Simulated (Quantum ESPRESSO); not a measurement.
# OCH3 on Zr(0001), fcc start, 2x2 cell: photoemission fingerprints, part 4 of 7

What would XPS and UPS show for OCH3 on Zr(0001), fcc start, 2x2 cell?

Quantum ESPRESSO 7.5; DFT, PBE, plane waves, ultrasoft GBRV pseudopotentials, scalar-relativistic.

So far, work function, upper face (eV): step 3 (the clean face: planar potential) 4.16.

## Step 6: Self-consistent run

First the self-consistent run; potential, DOS and bands follow from it in later steps.

scf.in reads:

```
&control
  calculation = 'scf'
  prefix = 'pes'
  outdir = './tmp'
  pseudo_dir = './pp'
  tprnfor = .true.
  tefield = .true.
  dipfield = .true.
/
&system
  ibrav = 0
  nat = 21
  ntyp = 4
  ecutwfc = 40.0
  ecutrho = 200.0
  occupations = 'smearing'
  nbnd = 129
  smearing = 'fd'
  degauss = 0.00367
  edir = 3
  emaxpos = 0.98
  eopreg = 0.04
  eamp = 0.0
/
&electrons
  conv_thr = 1.3e-07
  mixing_beta = 0.3
  electron_maxstep = 120
  mixing_mode = 'local-TF'
/
ATOMIC_SPECIES
H 1.0080 h_pbe_v1.4.uspp.F.UPF
C 12.0110 c_pbe_v1.2.uspp.F.UPF
O 15.9990 o_pbe_v1.2.uspp.F.UPF
Zr 91.2240 zr_pbe_v1.uspp.F.UPF
CELL_PARAMETERS angstrom
 6.460000090 0.000000000 0.000000000
 3.230000050 5.594521580 0.000000000
 0.000000000 0.000000000 25.704999290
ATOMIC_POSITIONS crystal
H 0.330244750 0.166197910 0.708307320
H 0.008171340 0.328564940 0.708426440
H 0.167623500 0.005705220 0.708369400
C 0.169683220 0.166242800 0.694700980
O 0.168370590 0.166641670 0.638543670
Zr -0.001438840 -0.001561550 0.592339730
Zr 0.503677040 -0.001775760 0.592243460
Zr -0.001706730 0.503322280 0.592293550
Zr 0.500132260 0.500002080 0.591788740
Zr 0.833302080 0.333333950 0.494126720
Zr 0.333318620 0.333345510 0.494112890
Zr 0.833340820 0.833330580 0.493725330
Zr 0.333332740 0.833314900 0.494119560
Zr 0.000000000 0.000000000 0.392336120
Zr 0.500000000 0.000000000 0.392336120
Zr 0.000000000 0.500000000 0.392336120
Zr 0.500000000 0.500000000 0.392336120
Zr 0.833333330 0.333333330 0.291772030
Zr 0.333333330 0.333333330 0.291772030
Zr 0.833333330 0.833333330 0.291772030
Zr 0.333333330 0.833333330 0.291772030
K_POINTS automatic
6 6 1 0 0 0
```

On the command line:

```
$ OMP_NUM_THREADS=1 mpirun -n 4 pw.x -nk 4 -in scf.in > scf.out
```

What it wrote:

```text
[banner, memory and clock lines left out]
Program PWSCF v.7.5 starts

          URL

     Presently no symmetry can be used with electric field

     G-vector sticks info

     bravais-lattice index     =            0
     lattice parameter (alat)  =      12.2076  a.u.
     unit-cell volume          =    6269.1646 (a.u.)^3
     number of atoms/cell      =           21
     number of atomic types    =            4
     number of electrons       =       205.00
     number of Kohn-Sham states=          129
     kinetic-energy cutoff     =      40.0000  Ry
     charge density cutoff     =     200.0000  Ry
     scf convergence threshold =      1.3E-07
     mixing beta               =       0.3000
     number of iterations used =            8  local-TF  mixing
     Exchange-correlation= SLA  PW   PBE  PBE
                           (   1   4   3   4   0   0   0)

     celldm(1)=  12.207631  celldm(2)=   0.000000  celldm(3)=   0.000000
     celldm(4)=   0.000000  celldm(5)=   0.000000  celldm(6)=   0.000000

     crystal axes: (cart. coord. in units of alat)
               a(1) = (   1.000000   0.000000   0.000000 )
               a(2) = (   0.500000   0.866025   0.000000 )
               a(3) = (   0.000000   0.000000   3.979102 )

     reciprocal axes: (cart. coord. in units 2 pi/alat)
               b(1) = (  1.000000 -0.577351  0.000000 )
               b(2) = (  0.000000  1.154701  0.000000 )
               b(3) = (  0.000000  0.000000  0.251313 )

     PseudoPot. # 1 for H  read from file:
     ./pp/h_pbe_v1.4.uspp.F.UPF
     Pseudo is Ultrasoft, Zval =  1.0
     Generated by new atomic code, or converted to UPF format
     Using radial grid of  615 points,  2 beta functions with:
                l(1) =   0
                l(2) =   0
     Q(r) pseudized with  8 coefficients,  rinner =    0.700

     PseudoPot. # 2 for C  read from file:
     ./pp/c_pbe_v1.2.uspp.F.UPF
     Pseudo is Ultrasoft + core correction, Zval =  4.0
     Generated by new atomic code, or converted to UPF format
     Using radial grid of  721 points,  4 beta functions with:
                l(1) =   0
                l(2) =   0
                l(3) =   1
                l(4) =   1
     Q(r) pseudized with  8 coefficients,  rinner =    1.100   1.100   1.100

     PseudoPot. # 3 for O  read from file:
     ./pp/o_pbe_v1.2.uspp.F.UPF
     Pseudo is Ultrasoft + core correction, Zval =  6.0
     Generated by new atomic code, or converted to UPF format
     Using radial grid of  737 points,  5 beta functions with:
                l(1) =   0
                l(2) =   0
                l(3) =   1
                l(4) =   1
                l(5) =   2
     Q(r) pseudized with  8 coefficients,  rinner =    0.900   0.900   0.900
                                                       0.900   0.900

     PseudoPot. # 4 for Zr read from file:
     ./pp/zr_pbe_v1.uspp.F.UPF
     Pseudo is Ultrasoft + core correction, Zval = 12.0
     Generated by new atomic code, or converted to UPF format
     Using radial grid of  887 points,  6 beta functions with:
                l(1) =   0
                l(2) =   0
                l(3) =   1
                l(4) =   1
                l(5) =   2
                l(6) =   2
     Q(r) pseudized with  6 coefficients,  rinner =    1.200   1.200   1.200
                                                       1.200   1.200

     atomic species   valence    mass     pseudopotential
     H                 1.00     1.00800     H ( 1.00)
     C                 4.00    12.01100     C ( 1.00)
     O                 6.00    15.99900     O ( 1.00)
     Zr               12.00    91.22400     Zr( 1.00)

     No symmetry found

   Cartesian axes

     site n.     atom                  positions (alat units)
         1        H      tau(   1) = (   0.4133437   0.1439315   2.8184271  )
         2        H      tau(   2) = (   0.1724538   0.2845455   2.8189011  )
         3        H      tau(   3) = (   0.1704761   0.0049409   2.8186741  )
         4        C      tau(   4) = (   0.2528046   0.1439704   2.7642861  )
         5        O      tau(   5) = (   0.2516914   0.1443159   2.5408304  )
         6        Zr     tau(   6) = (  -0.0022196  -0.0013523   2.3569802  )
         7        Zr     tau(   7) = (   0.5027892  -0.0015379   2.3565971  )
         8        Zr     tau(   8) = (   0.2499544   0.4358897   2.3567965  )
         9        Zr     tau(   9) = (   0.7501333   0.4330143   2.3547878  )
        10        Zr     tau(  10) = (   0.9999691   0.2886755   1.9661806  )
        11        Zr     tau(  11) = (   0.4999914   0.2886855   1.9661256  )
        12        Zr     tau(  12) = (   1.2500061   0.7216851   1.9645834  )
        13        Zr     tau(  13) = (   0.7499902   0.7216715   1.9661521  )
        14        Zr     tau(  14) = (   0.0000000   0.0000000   1.5611454  )
        15        Zr     tau(  15) = (   0.5000000   0.0000000   1.5611454  )
        16        Zr     tau(  16) = (   0.2500000   0.4330125   1.5611454  )
        17        Zr     tau(  17) = (   0.7500000   0.4330125   1.5611454  )
        18        Zr     tau(  18) = (   1.0000000   0.2886750   1.1609907  )
        19        Zr     tau(  19) = (   0.5000000   0.2886750   1.1609907  )
        20        Zr     tau(  20) = (   1.2500000   0.7216875   1.1609907  )
        21        Zr     tau(  21) = (   0.7500000   0.7216875   1.1609907  )

     number of k points=    20  Fermi-Dirac smearing, width (Ry)=  0.0037
                       cart. coord. in units 2pi/alat
        k(    1) = (   0.0000000   0.0000000   0.0000000), wk =   0.0555556
        k(    2) = (   0.0000000   0.1924502   0.0000000), wk =   0.1111111
        k(    3) = (   0.0000000   0.3849004   0.0000000), wk =   0.1111111
        k(    4) = (   0.0000000  -0.5773505   0.0000000), wk =   0.0555556
        k(    5) = (   0.1666667  -0.0962251   0.0000000), wk =   0.1111111
        k(    6) = (   0.1666667   0.0962251   0.0000000), wk =   0.1111111
        k(    7) = (   0.1666667   0.2886753   0.0000000), wk =   0.1111111
        k(    8) = (   0.1666667  -0.6735756   0.0000000), wk =   0.1111111
        k(    9) = (   0.1666667  -0.4811254   0.0000000), wk =   0.1111111
        k(   10) = (   0.1666667  -0.2886753   0.0000000), wk =   0.1111111
        k(   11) = (   0.3333333  -0.1924502   0.0000000), wk =   0.1111111
        k(   12) = (   0.3333333  -0.0000000   0.0000000), wk =   0.1111111
        k(   13) = (   0.3333333   0.1924502   0.0000000), wk =   0.1111111
        k(   14) = (   0.3333333  -0.7698007   0.0000000), wk =   0.1111111
[...]
Davidson diagonalization with overlap
     ethr =  4.14E-10,  avg # of iterations =  2.2

     negative rho (up, down):  9.675E-01 0.000E+00

     Adding external electric field

     Computed dipole along edir(3) :
        Dipole                0.4295 Ry au,          1.0918 Debye
        Dipole field          0.0009 Ry au,

        Potential amp.       -0.0803 Ry
        Total length         46.6324 bohr

     total energy              =   -1633.39530844 Ry
     estimated scf accuracy    <       0.00000042 Ry

     iteration # 29     ecut=    40.00 Ry     beta= 0.30
     Davidson diagonalization with overlap
     ethr =  2.07E-10,  avg # of iterations =  1.2

     negative rho (up, down):  9.675E-01 0.000E+00

     Adding external electric field

     Computed dipole along edir(3) :
        Dipole                0.4296 Ry au,          1.0921 Debye
        Dipole field          0.0009 Ry au,

        Potential amp.       -0.0803 Ry
        Total length         46.6324 bohr

     total energy              =   -1633.39530844 Ry
     estimated scf accuracy    <       0.00000029 Ry

     iteration # 30     ecut=    40.00 Ry     beta= 0.30
     Davidson diagonalization with overlap
     ethr =  1.40E-10,  avg # of iterations =  1.0

     negative rho (up, down):  9.676E-01 0.000E+00

     Adding external electric field

     Computed dipole along edir(3) :
        Dipole                0.4270 Ry au,          1.0852 Debye
        Dipole field          0.0009 Ry au,

        Potential amp.       -0.0798 Ry
        Total length         46.6324 bohr

     End of self-consistent calculation

          k = 0.0000 0.0000 0.0000 ( 26881 PWs)   bands (ev):

   -45.1584 -45.1306 -45.0744 -45.0742 -45.0662 -45.0488 -45.0471 -45.0038
   -44.8110 -44.7262 -44.7206 -44.7205 -44.7029 -44.6671 -44.6671 -44.6105
   -23.7347 -23.4809 -23.4793 -23.4791 -23.4601 -23.4597 -23.4377 -23.3572
   -23.3431 -23.3430 -23.3382 -23.2762 -23.2762 -23.2641 -23.0587 -23.0563
   -23.0562 -23.0236 -23.0232 -22.9865 -22.9450 -22.9450 -22.9434 -22.9320
   -22.9307 -22.9286 -22.9115 -22.7811 -22.7810 -22.7636 -22.7635 -22.7214
   -22.7211 -22.7082 -22.6498 -22.6486 -22.6486 -22.6175 -22.6174 -22.5853
   -22.5363 -22.5293 -22.5292 -22.5242 -22.4776 -22.4776 -22.3942 -22.3940
   -18.1024  -9.9060  -4.6452  -4.5550  -4.5162  -1.2903  -1.1788  -1.1488
    -0.3756   0.5257   0.9211   1.1691   1.1852   1.1855   1.2863   1.2869
     1.2903   1.5097   1.5180   1.5193   1.7507   1.7556   1.8872   2.2665
     2.2677   2.5446   2.7015   2.7020   2.9459   3.1048   3.1316   3.1348
     3.6606   3.8872   3.9355   3.9396   4.1243   4.3787   4.5469   4.5481
     4.5998   4.7352   4.7363   4.7554   4.7660   4.7661   4.8146   4.8377
     4.8378   4.9623   4.9923   4.9928   5.1959   5.1962   5.2219   5.2960
     5.2977   5.4063   5.4079   5.5722   5.6397   5.7034   5.7056   5.9272
     5.9316

          k = 0.0000 0.1925 0.0000 ( 26801 PWs)   bands (ev):

[...]
5.8257

          k = 0.0000 0.3849 0.0000 ( 26763 PWs)   bands (ev):

[...]
5.9177

          k = 0.0000-0.5774 0.0000 ( 26746 PWs)   bands (ev):

[...]
6.0263

          k = 0.1667-0.0962 0.0000 ( 26801 PWs)   bands (ev):

[...]
5.8264

          k = 0.1667 0.0962 0.0000 ( 26801 PWs)   bands (ev):

[...]
5.8257

          k = 0.1667 0.2887 0.0000 ( 26794 PWs)   bands (ev):

[...]
5.8380

          k = 0.1667-0.6736 0.0000 ( 26780 PWs)   bands (ev):

[...]
5.9741

          k = 0.1667-0.4811 0.0000 ( 26780 PWs)   bands (ev):

[...]
5.9727

          k = 0.1667-0.2887 0.0000 ( 26794 PWs)   bands (ev):

[...]
5.8375

          k = 0.3333-0.1925 0.0000 ( 26763 PWs)   bands (ev):

[...]
5.9174

          k = 0.3333-0.0000 0.0000 ( 26794 PWs)   bands (ev):

[...]
5.8378

          k = 0.3333 0.1925 0.0000 ( 26763 PWs)   bands (ev):

[...]
5.9183

          k = 0.3333-0.7698 0.0000 ( 26780 PWs)   bands (ev):

[...]
5.9727

          k = 0.3333-0.5774 0.0000 ( 26736 PWs)   bands (ev):

[...]
5.8003

          k = 0.3333-0.3849 0.0000 ( 26780 PWs)   bands (ev):

[...]
5.9734

          k =-0.5000 0.2887 0.0000 ( 26746 PWs)   bands (ev):

[...]
6.0264

          k =-0.5000 0.4811 0.0000 ( 26780 PWs)   bands (ev):

[...]
5.9733

          k =-0.5000 0.6736 0.0000 ( 26780 PWs)   bands (ev):

[...]
5.9733

          k =-0.5000-0.2887 0.0000 ( 26746 PWs)   bands (ev):

[...]
-18.0836  -9.8945  -4.6035  -4.5596  -4.5130  -1.2347  -1.0992   0.1304
     0.1712   0.8457   0.9484   1.6511   1.7700   1.8717   1.8885   1.9685
     1.9750   2.0207   2.0790   2.0860   2.1708   2.6504   2.6693   2.8675
     2.8748   2.9199   2.9496   3.0031   3.0577   3.1841   3.1950   3.2582
     3.3005   3.3185   3.3787   3.5659   3.5722   3.6480   3.7009   3.7457
     3.8585   3.9370   4.0203   4.0939   4.1060   4.1284   4.2113   4.2275
     4.5372   4.6093   4.6477   4.6699   4.7190   4.7449   4.8717   4.9671
     5.2875   5.2969   5.3019   5.3524   5.6329   5.6882   5.7327   5.8180
     6.0260

     the Fermi energy is     3.8938 ev

!    total energy              =   -1633.39530830 Ry
     estimated scf accuracy    <       0.00000007 Ry
     smearing contrib. (-TS)   =      -0.01738482 Ry
     internal energy E=F+TS    =   -1633.37792348 Ry

     The total energy is F=E-TS. E is the sum of the following terms:
     one-electron contribution =  -11247.17413452 Ry
     hartree contribution      =    5629.75348462 Ry
     xc contribution           =    -296.74098674 Ry
     ewald contribution        =    4280.78334775 Ry
     electric field correction =       0.00036542 Ry

     convergence has been achieved in  30 iterations

     negative rho (up, down):  9.676E-01 0.000E+00

     Forces acting on atoms (cartesian axes, Ry/au):

     atom    1 type  1   force =     0.01043694   -0.00160143    0.00735320
     atom    2 type  1   force =     0.00057241   -0.00002425    0.00455954
     atom    3 type  1   force =    -0.00036142   -0.00219705    0.00565244
     atom    4 type  2   force =    -0.01184844    0.00427177    0.00059863
     atom    5 type  3   force =    -0.00034786   -0.00043847    0.00662757
     atom    6 type  4   force =    -0.00236918   -0.00173384   -0.01349602
     atom    7 type  4   force =     0.00321749   -0.00152055   -0.01418272
     atom    8 type  4   force =     0.00020906    0.00323741   -0.01367188
     atom    9 type  4   force =     0.00038838    0.00000547   -0.02707105
     atom   10 type  4   force =     0.00090934   -0.00072600    0.01819482
     atom   11 type  4   force =    -0.00111309   -0.00046536    0.01801788
     atom   12 type  4   force =     0.00021958    0.00000754    0.00839842
     atom   13 type  4   force =    -0.00000497    0.00119164    0.01809233
     atom   14 type  4   force =     0.00194042    0.00110571   -0.02462122
     atom   15 type  4   force =    -0.00187491    0.00109920   -0.02472081
     atom   16 type  4   force =    -0.00000634   -0.00220829   -0.02467381
     atom   17 type  4   force =     0.00006641   -0.00000436   -0.02214832
     atom   18 type  4   force =    -0.00093012    0.00057219    0.01958167
     atom   19 type  4   force =     0.00097012    0.00052490    0.01955184
     atom   20 type  4   force =     0.00000942    0.00000140    0.01839081
     atom   21 type  4   force =    -0.00008321   -0.00109766    0.01956668

     Total force =     0.081494     Total SCF correction =     0.001678

     XML data file, charge density, pseudopotentials, collected wavefunctions

                                        0.00s GPU  (     518 calls)
```

It took 27 min on 4 MPI ranks of Arm Neoverse V1, shared host; 1.8 h of CPU time.

This step gave:

```
free energy  : -22223.4753 eV
Fermi energy : 3.894 eV
```

## Step 7: Planar potential and vacuum level

pp.x writes the bare plus Hartree potential and average.x takes its planar mean, whose flat part in the vacuum is the vacuum level.

pp.in reads:

```
&inputpp
  prefix = 'pes'
  outdir = './tmp'
  filplot = 'v.dat'
  plot_num = 11
/
```

average.in reads:

```
1
v.dat
1.0
400
3
3.779
```

On the command line:

```
$ OMP_NUM_THREADS=1 pp.x -in pp.in > pp.out
$ OMP_NUM_THREADS=1 average.x < average.in > average.out
```

What it wrote:

```text
[banner, memory and clock lines left out]
Program POST-PROC v.7.5 starts

          URL

     ./tmp/pes.save/

     IMPORTANT: XC functional enforced from input :
     Exchange-correlation= PBE
                           (   1   4   3   4   0   0   0)
     Any further DFT definition will be discarded
     Please, verify this is what you really want

     G-vector sticks info

     Check: negative core charge=   -0.000001

     negative rho (up, down):  9.676E-01 0.000E+00

     Adding external electric field

     Computed dipole along edir(3) :
        Dipole                0.4270 Ry au,          1.0852 Debye
        Dipole field          0.0009 Ry au,

        Potential amp.       -0.0798 Ry
        Total length         46.6324 bohr

     Calling punch_plot, plot_num =  11

     Adding external electric field

     Computed dipole along edir(3) :
        Dipole                0.4270 Ry au,          1.0852 Debye
        Dipole field          0.0009 Ry au,

        Potential amp.       -0.0798 Ry
        Total length         46.6324 bohr

     Writing data to file  v.dat
     Message from routine chdens:
     namelist plot not found or invalid, exiting
```

Run time: 4.5 s. Hardware: 1 MPI rank.

Numbers from this step:

```yaml
work_function_upper_face: 3.060 eV
work_function_lower_face: 4.191 eV
```

The planar mean, electrostatic potential oscillates, so the rows of the table below give means over windows of 2.57 Å about each position, cut where the curve ends. Its maxima inside the range that stand out by 2 % of the span (Å: eV): 8.8: -0.0659, 11.4: -0.0748, 13.9: -0.378, 17.2: 2.07. Its minima: 7.5: -26.8, 10.1: -26.7, 12.7: -26.6, 15.2: -26.8, 18.0: -0.230.

From the Fermi level. Planar mean, electrostatic potential against z; means over each step:

| z (Å) | planar mean, electrostatic potential (eV) |
| --- | --- |
| 1.28 | 4.13 |
| 3.85 | 4.13 |
| 6.42 | -6.56 |
| 8.99 | -10.8 |
| 11.56 | -10.6 |
| 14.13 | -11.5 |
| 16.70 | -3.51 |
| 19.27 | 2.37 |
| 21.84 | 3.06 |
| 24.41 | 3.10 |

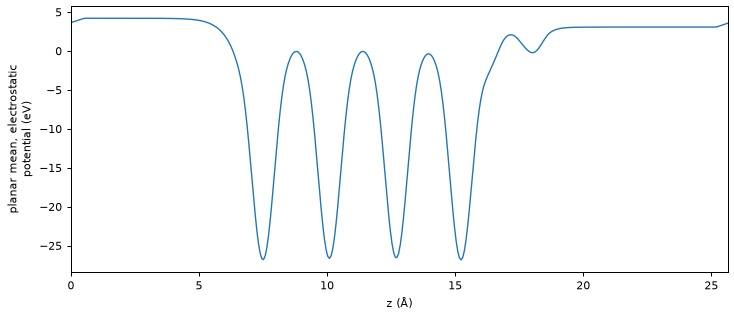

Planar mean, electrostatic potential against z.

[end of part 4 of 7]

[Logs are printed without paths, hosts, clocks, repeated set-up lines and the standing remarks that a program may print on its own settings, such as how far it seeks lower states.]

[Hosts, paths, dates, database ids (printed as entryN), source tags and the programs' standing remarks are cut or masked in the printed files.]

[Maps of the electrostatic potential energy from the unnamed code leave out the sawtooth potential of an applied field or a dipole correction, so their vacuum need not be flat; work functions include it.]
